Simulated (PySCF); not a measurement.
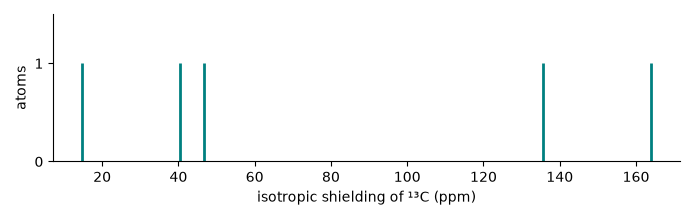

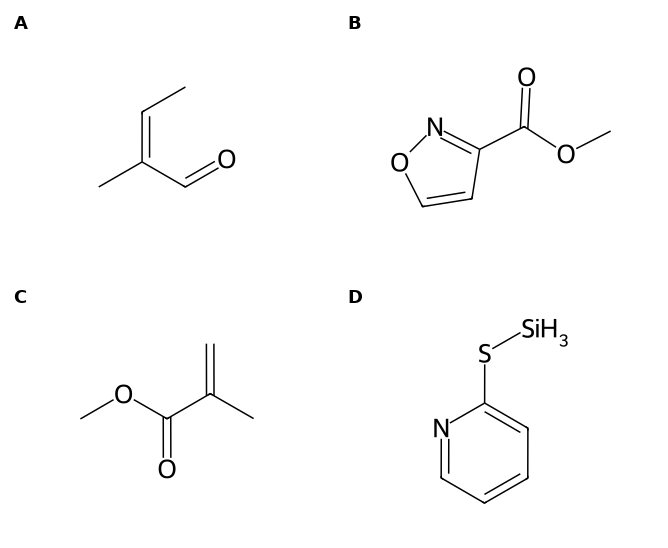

The sticks are computed shieldings of one of the molecules, for one fixed geometry (PBE0-D3(BJ)/def2-SVP) with near-equal lines merged to their mean. Low shielding means a high chemical shift. Method: GIAO PBE0/pcSseg-1 NMR shielding, non-relativistic, IEF-PCM cyclohexane (PySCF 2.14.0).

**Match the spectrum to a structure.**

C, `C=C(C)C(=O)OC`. Its 5 C atoms give lines at 14.6, 40.3, 46.6, 135.5, 163.9 ppm.

Time and hardware: 4 timed runs behind this (PBE0/pcSseg-1 NMR shielding; inputs of 14 to 15 atoms) took 20 to 67 s of wall time each, on one thread (processor not recorded).
